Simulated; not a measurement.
**Nudged elastic band, with input and output: CH10GeOSi2 (part 2 of 2)**

CH10GeOSi2, SMILES O[SiH2][SiH2][CH2][GeH3]; RHF/def2-SVP. It belongs to a series of runs on one base structure; here: band between the two ends.

Geometry of the input (Å):
```
O  -2.7025  -0.7987  0.6265
Si -1.9188  -0.6254  -0.8297
Si 0.3935  -1.0949  -0.5778
C  1.1825  -0.0555  0.7961
Ge 1.4706  1.8606  0.4442
H  -2.7994  -1.6549  1.0116
H  -2.1472  0.7683  -1.2625
H  -2.5004  -1.5374  -1.8501
H  1.0909  -0.8676  -1.8724
H  0.5366  -2.5401  -0.2466
H  0.5620  -0.1421  1.6932
H  2.1555  -0.4890  1.0452
H  0.1419  2.5557  0.1102
H  2.0828  2.5304  1.6837
H  2.4300  2.0399  -0.7427
```

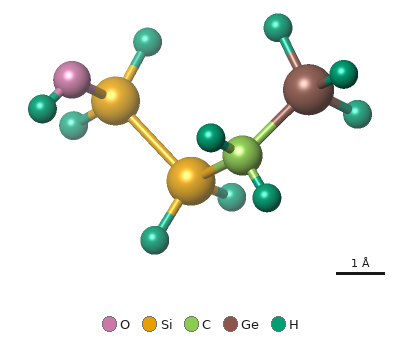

Figure 1. The input geometry (ball-and-stick view, seen at a tilt). Sticks mark near contacts.

### The last band as extended XYZ, continued
```
15
Properties=species:S:1:pos:R:3:forces:R:3 image=1 energy=-75410.44297
O    -2.6949   -0.6285    0.5222   -0.0023  -0.0101  -0.0081
Si   -1.8737   -0.5814   -0.9232    0.0013  -0.0081   0.0009
Si    0.4140   -1.1161   -0.5860    0.0043   0.0067   0.0006
C     1.1680   -0.1092    0.8306   -0.0010   0.0019   0.0001
Ge    1.4485    1.8182    0.5399   -0.0027   0.0000  -0.0019
H    -2.8976   -1.4614    0.9171   -0.0010   0.0050   0.0080
H    -2.0379    0.7858   -1.4587    0.0018   0.0021   0.0052
H    -2.4701   -1.5414   -1.8898   -0.0017   0.0023  -0.0043
H     1.1678   -0.8915   -1.8490    0.0003   0.0004  -0.0006
H     0.5129   -2.5671   -0.2645   -0.0053   0.0006  -0.0003
H     0.5259   -0.2230    1.7092    0.0015   0.0009   0.0008
H     2.1370   -0.5450    1.0910    0.0005  -0.0007   0.0004
H     0.1165    2.5151    0.2249   -0.0002   0.0008  -0.0021
H     2.0515    2.4518    1.8026    0.0021  -0.0003  -0.0013
H     2.4101    2.0433   -0.6371    0.0024  -0.0014   0.0026
15
Properties=species:S:1:pos:R:3:forces:R:3 image=2 energy=-75410.43991
O    -2.6589   -0.5861    0.4883    0.0080   0.0108   0.0032
Si   -1.8385   -0.5530   -0.9582    0.0039   0.0011   0.0006
Si    0.4345   -1.1174   -0.5908   -0.0025  -0.0014  -0.0014
C     1.1703   -0.1448    0.8583   -0.0024   0.0006   0.0004
Ge    1.4698    1.7852    0.6094   -0.0002  -0.0006   0.0000
H    -3.1974   -1.3272    0.7124   -0.0076  -0.0075  -0.0009
H    -1.9669    0.8066   -1.5284   -0.0053  -0.0007   0.0022
H    -2.4593   -1.5152   -1.9077    0.0020  -0.0018  -0.0035
H     1.2139   -0.8739   -1.8351   -0.0009   0.0002   0.0009
H     0.5097   -2.5755   -0.2994    0.0033   0.0001   0.0002
H     0.5109   -0.2721    1.7220    0.0002   0.0003  -0.0009
H     2.1313   -0.5931    1.1270   -0.0002  -0.0001  -0.0002
H     0.1509    2.4970    0.2721    0.0002   0.0003  -0.0013
H     2.0446    2.3938    1.8974    0.0002  -0.0002  -0.0003
H     2.4631    2.0251   -0.5381    0.0014  -0.0011   0.0009
15
Properties=species:S:1:pos:R:3:forces:R:3 image=3 energy=-75410.49098
O    -2.5159   -0.7109    0.4892   -0.0143   0.0020  -0.0306
Si   -1.7859   -0.6121   -1.0022    0.0246  -0.0128   0.0097
Si    0.4868   -1.1438   -0.6284   -0.0032   0.0156  -0.0012
C     1.1729   -0.2134    0.8713    0.0004   0.0005  -0.0077
Ge    1.4327    1.7306    0.7034   -0.0094  -0.0044  -0.0033
H    -3.4482   -0.5814    0.5631   -0.0057   0.0114   0.0178
H    -1.9589    0.7456   -1.5818   -0.0072  -0.0022   0.0066
H    -2.4135   -1.5628   -1.9580   -0.0012   0.0018   0.0074
H     1.2689   -0.8207   -1.8523    0.0053  -0.0021   0.0045
H     0.5895   -2.6100   -0.4057    0.0088  -0.0007  -0.0023
H     0.4991   -0.3916    1.7143    0.0005  -0.0013  -0.0020
H     2.1390   -0.6506    1.1404   -0.0013  -0.0011   0.0006
H     0.1091    2.4237    0.3442   -0.0043   0.0003  -0.0015
H     1.9450    2.3089    2.0312    0.0026  -0.0051  -0.0007
H     2.4572    2.0378   -0.3998    0.0043  -0.0018   0.0027
15
Properties=species:S:1:pos:R:3:forces:R:3 image=4 energy=-75410.49076
O    -2.3978   -0.3717    0.4405    0.0026  -0.0026  -0.0018
Si   -1.7377   -0.5959   -1.0695   -0.0082  -0.0150   0.0035
Si    0.5266   -1.1721   -0.6876    0.0083   0.0176   0.0086
C     1.1601   -0.3056    0.8708   -0.0060  -0.0016  -0.0106
Ge    1.3281    1.6542    0.8154    0.0045  -0.0039   0.0066
H    -3.2918   -0.0809    0.5287    0.0004  -0.0035  -0.0044
H    -1.8726    0.6422   -1.8815    0.0047   0.0002   0.0061
H    -2.4599   -1.6655   -1.8070   -0.0029   0.0050  -0.0007
H     1.3370   -0.7897   -1.8750    0.0024  -0.0006  -0.0009
H     0.6380   -2.6463   -0.5309   -0.0087  -0.0006  -0.0014
H     0.4785   -0.5570    1.6883    0.0000   0.0022   0.0010
H     2.1397   -0.7154    1.1332    0.0007   0.0000   0.0005
H    -0.0056    2.3020    0.4126    0.0028   0.0008  -0.0034
H     1.7368    2.1836    2.1984   -0.0018   0.0024  -0.0012
H     2.3984    2.0675   -0.2072    0.0011  -0.0003  -0.0017
15
Properties=species:S:1:pos:R:3:forces:R:3 image=5 energy=-75410.47690
O    -2.3282   -0.0472    0.2975   -0.0056  -0.0045  -0.0045
Si   -1.7289   -0.6246   -1.1422    0.0018  -0.0159   0.0095
Si    0.5507   -1.1409   -0.7367    0.0088   0.0187   0.0073
C     1.1220   -0.3627    0.8905   -0.0059  -0.0042  -0.0088
Ge    1.2959    1.5968    0.9603    0.0005  -0.0075  -0.0097
H    -3.2048    0.3022    0.3347    0.0004  -0.0060   0.0114
H    -1.8940    0.3918   -2.2144    0.0046   0.0121   0.0065
H    -2.4876   -1.8257   -1.5789   -0.0036   0.0050  -0.0102
H     1.3735   -0.6521   -1.8754    0.0044  -0.0041   0.0014
H     0.7130   -2.6178   -0.6791   -0.0077  -0.0016   0.0006
H     0.4166   -0.6603    1.6713    0.0017   0.0029   0.0010
H     2.0941   -0.7868    1.1591    0.0005   0.0007   0.0005
H    -0.0388    2.2816    0.6370    0.0011   0.0017  -0.0065
H     1.7496    2.0248    2.3647   -0.0085   0.0051  -0.0025
H     2.3449    2.0701   -0.0593    0.0075  -0.0023   0.0040
15
Properties=species:S:1:pos:R:3:forces:R:3 image=6 energy=-75410.45948
O    -2.2848    0.2648    0.0667    0.0032  -0.0226  -0.0086
Si   -1.7283   -0.6502   -1.2055   -0.0138   0.0357   0.0074
Si    0.5649   -1.0837   -0.7725   -0.0093  -0.0153  -0.0114
C     1.0836   -0.4118    0.9174    0.0164   0.0071   0.0126
Ge    1.2879    1.5385    1.1066   -0.0105   0.0000  -0.0078
H    -3.1725    0.5871    0.0659    0.0045  -0.0042  -0.0011
H    -1.9222    0.0732   -2.4901   -0.0052   0.0008   0.0080
H    -2.5064   -1.9126   -1.3114    0.0082  -0.0007  -0.0016
H     1.3950   -0.4802   -1.8487   -0.0043  -0.0002  -0.0038
H     0.7786   -2.5546   -0.8286    0.0085  -0.0006   0.0049
H     0.3615   -0.7476    1.6665   -0.0071  -0.0001   0.0004
H     2.0462   -0.8600    1.1819   -0.0016  -0.0017   0.0023
H    -0.0403    2.2679    0.8791    0.0011   0.0030  -0.0034
H     1.8025    1.8626    2.5185   -0.0057   0.0005  -0.0017
H     2.3122    2.0560    0.0832    0.0157  -0.0019   0.0038
15
Properties=species:S:1:pos:R:3:forces:R:3 image=7 energy=-75410.45365
O    -2.2158    0.5423   -0.2156   -0.0213  -0.0051  -0.0276
Si   -1.7037   -0.6342   -1.2719    0.0239   0.0109   0.0051
Si    0.5773   -1.0621   -0.7816   -0.0023  -0.0028   0.0072
C     1.0587   -0.4667    0.9494   -0.0104  -0.0113   0.0003
Ge    1.2422    1.4744    1.2468    0.0035  -0.0052   0.0001
H    -3.0964    0.8771   -0.2818    0.0057   0.0121   0.0199
H    -1.8869   -0.1867   -2.6772   -0.0054  -0.0035  -0.0084
H    -2.5239   -1.8632   -1.1097   -0.0019  -0.0086   0.0057
H     1.4350   -0.4097   -1.8061   -0.0062   0.0025  -0.0013
H     0.7968   -2.5292   -0.8969    0.0073   0.0015   0.0003
H     0.3366   -0.8527    1.6748    0.0060   0.0052  -0.0043
H     2.0239   -0.9174    1.1995    0.0028   0.0001  -0.0014
H    -0.1172    2.1767    1.2555   -0.0016   0.0054  -0.0026
H     1.9330    1.7094    2.6005    0.0020  -0.0005   0.0017
H     2.1182    2.0914    0.1432   -0.0022  -0.0006   0.0054
15
Properties=species:S:1:pos:R:3:forces:R:3 image=8 energy=-75410.46785
O    -2.0610    0.7970   -0.5002   -0.0046   0.0139  -0.0048
Si   -1.6520   -0.5768   -1.3401    0.0116  -0.0076  -0.0007
Si    0.5944   -1.0752   -0.7802    0.0036   0.0023   0.0036
C     1.0362   -0.5327    0.9782   -0.0059  -0.0095  -0.0012
Ge    1.1476    1.4013    1.3609   -0.0004  -0.0032  -0.0016
H    -2.9356    1.1485   -0.5565    0.0076   0.0103  -0.0046
H    -1.8162   -0.3673   -2.8017   -0.0050  -0.0083  -0.0117
H    -2.5591   -1.6954   -0.9693   -0.0001  -0.0002   0.0130
H     1.5029   -0.4201   -1.7575   -0.0048   0.0032  -0.0008
H     0.7813   -2.5449   -0.9225    0.0018   0.0008  -0.0023
H     0.3269   -0.9767    1.6825    0.0040  -0.0002   0.0011
H     2.0155   -0.9596    1.2149    0.0024   0.0006  -0.0007
H    -0.2317    2.0019    1.6381   -0.0052  -0.0026   0.0083
H     2.0325    1.6070    2.6023    0.0063   0.0002  -0.0006
H     1.7962    2.1422    0.1801   -0.0115   0.0002   0.0030
15
Properties=species:S:1:pos:R:3:forces:R:3 image=9 energy=-75410.49035
O    -1.8483    1.0264   -0.7866    0.0012   0.0058  -0.0056
Si   -1.6035   -0.5098   -1.3723    0.0027  -0.0014  -0.0008
Si    0.6135   -1.0883   -0.7905    0.0007  -0.0009   0.0008
C     1.0316   -0.6054    0.9902   -0.0003  -0.0016  -0.0002
Ge    1.0311    1.3140    1.4609   -0.0039  -0.0007   0.0030
H    -2.6986    1.4331   -0.8417    0.0059   0.0070  -0.0047
H    -1.8158   -0.5562   -2.8421   -0.0031  -0.0060   0.0001
H    -2.5862   -1.4517   -0.7721    0.0005   0.0035   0.0078
H     1.5514   -0.4196   -1.7297   -0.0020   0.0006  -0.0010
H     0.7711   -2.5568   -0.9745    0.0017  -0.0004  -0.0007
H     0.3500   -1.1198    1.6738    0.0029  -0.0028   0.0003
H     2.0329   -0.9891    1.2072    0.0024   0.0010  -0.0019
H    -0.3654    1.7778    1.8839   -0.0024  -0.0051   0.0048
H     1.9943    1.5288    2.6417    0.0004  -0.0006  -0.0013
H     1.5200    2.1660    0.2808   -0.0069   0.0014  -0.0005
15
Properties=species:S:1:pos:R:3:forces:R:3 image=10 energy=-75410.49837
O    -1.5330    1.0866   -1.3411    0.0050  -0.0126   0.0009
Si   -1.5781   -0.5752   -1.3241    0.0021   0.0165   0.0011
Si    0.5557   -1.2612   -0.5771   -0.0003   0.0020  -0.0010
C     0.9891   -0.5405    1.1179    0.0001   0.0018  -0.0033
Ge    0.9814    1.4211    1.3431    0.0021   0.0014  -0.0024
H    -2.3124    1.5916   -1.5101   -0.0072  -0.0024  -0.0045
H    -1.8867   -1.1132   -2.6742    0.0004   0.0012   0.0005
H    -2.6583   -1.0522   -0.4189   -0.0005   0.0003   0.0001
H     1.5632   -0.8341   -1.5827   -0.0007   0.0012   0.0007
H     0.5831   -2.7479   -0.5186   -0.0006  -0.0023   0.0008
H     0.3118   -0.9608    1.8671   -0.0033  -0.0038   0.0024
H     1.9918   -0.8927    1.3779    0.0045  -0.0014   0.0028
H    -0.4497    1.9380    1.5258   -0.0008  -0.0003   0.0020
H     1.7894    1.7724    2.6043    0.0012   0.0003   0.0000
H     1.6307    2.1174    0.1396   -0.0018  -0.0019   0.0000
```

### Key numbers

- outcome: converged
- highest image above the start: 0.004 eV
- highest image above the end: 0.059 eV
- wall time: 6.5 min (CPU time 12 min)
- peak memory: 0.47 GiB

Whether the highest image is a saddle point, and of what order, was not checked.

Hardware: 2 threads of Intel Xeon 6975P-C (Granite Rapids). The host was shared with other jobs. The program was a development build.
